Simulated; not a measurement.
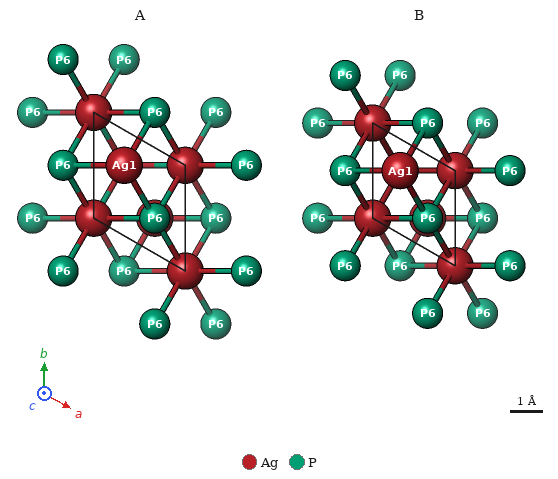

Two geometries of solid Ag₂P (a generated structure, set up in R-3m), drawn at one scale. One is the start of a relaxation, the other its converged end. A ball-and-stick model of the conventional cell (3 times the calculation's cell), seen along the c axis. Lengths and directions refer to the drawn axes.

Method: DFT, PAW plane waves, PBE. Set-up: plane-wave cutoff 420 eV; k-point mesh 6 × 6 × 6; occupations cold; smearing width 0.2478 eV; no spin polarisation; cell and atoms relaxed; force threshold 0.03 eV/Å; at most 60 steps.

Q: Which of the two is the end point?

A: Structure B is the relaxed one. The start is a swapped structure. Over 8 accepted moves (9 points after the start) the energy falls by 1.939 eV per cell of the calculation. Largest force component: 1.8 eV/Å at the start, 0.00081 eV/Å at the end. Pressure: 7.91 GPa at the start and −0.03 GPa at the end. At 1 point the geometry stayed and the basis and grid were re-selected for the new cell (energy shift of 3.9 meV per cell of the calculation at most each time). The largest moves relative to the cell, 0.51 Å, are those of Ag atoms. By element the largest moves are Ag 0.51 Å, P 0.01 Å. The volume changes by −14.5 %, with a = b 3.387 → 3.046 Å (−10.1 %), c 36.447 → 38.513 Å (+5.7 %). Among the contacts that change: Ag–Ag 3.736 → 2.923 Å, Ag–Ag 3.715 → 2.918 Å, Ag–P 2.425 → 2.696 Å, Ag–P 2.446 → 2.696 Å. New near contacts form: Ag–Ag (3.71 → 2.92 Å), Ag–Ag (3.74 → 2.92 Å). Bond angles that change, for instance: Ag–P–Ag 88.6° → 68.8°, P–Ag–P 88.6° → 68.8°, Ag–P–Ag 91.9° → 111.2°. The space group stays R-3m (No. 166).

Run time: the run behind this (6 atoms in its input) took 65 s of wall time on 2 threads of Arm Neoverse V2. Command: `dft run input.yaml --threads 2 --pin off --max-ram 3584MiB --backend cpu --events-out ev --progress --plain --runs-dir out`. The host was shared with other jobs. The program was a development build.
